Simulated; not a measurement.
# Structure: 1T-SbSeBr bilayer

1T-SbSeBr bilayer; a = 4.016 Å in the plane. This is the relaxed structure, by PBE with D3(BJ) dispersion.

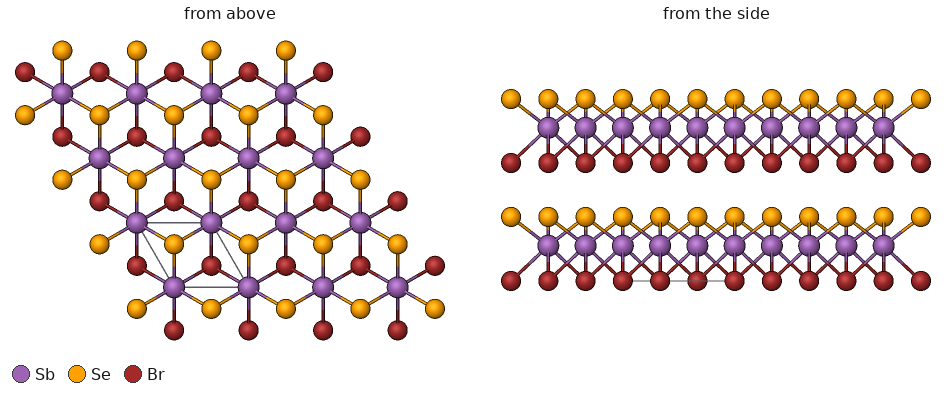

Two layers lie on one another. The gap between them, from the highest nuclei of one to the lowest of the next, measures 2.91 Å, and no bonds cross it. The closest atoms on its two sides are 3.72 Å apart. Around each Sb lie three Se and three Br, at the corners of a distorted octahedron, 2.79–3.00 Å away. Seen from above, the upper and lower neighbours of Sb show at different places, turned by about 60°, which tells the octahedron from a prism.

The run (cell relaxation, PBE-D3(BJ), SbSeBr, 6 atoms, k-mesh 12×12×1, cutoff 420 eV) took 61 s on 4 threads of Intel Xeon 6975P-C (Granite Rapids), shared host.
